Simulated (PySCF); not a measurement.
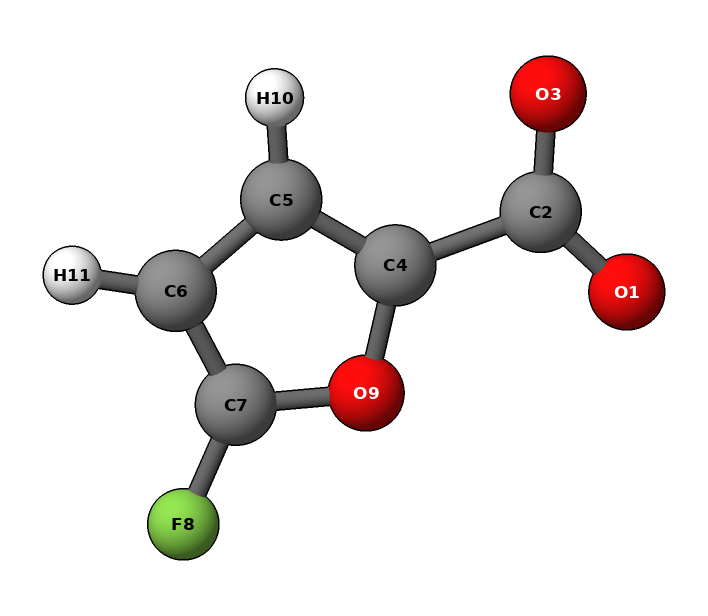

The questions are on isotropic NMR shieldings of the C atoms. The species has charge −1 and is a spin singlet. Geometry: an end point of a reaction path computed with GFN2-xTB. Properties computed with GIAO PBE0/pcSseg-1 NMR shielding, non-relativistic, gas phase (PySCF 2.14.0).

Q: Which C atom is the most shielded (lowest chemical shift)?

A: C6 (100.3 ppm).

Q: Which C atom is the least shielded (highest chemical shift)?

A: C7 (23.1 ppm).

Q: How wide is the range of C shifts?

A: 77.2 ppm.

Give the isotropic NMR shieldings of the C atoms atom by atom.

```tsv
atom	σ (ppm)
C2	27.7
C4	25.5
C5	75.1
C6	100.3
C7	23.1
```

Run time: the PBE0/pcSseg-1 NMR shielding run behind this (11 atoms in its input) took 37 s of wall time on one thread (processor not recorded).
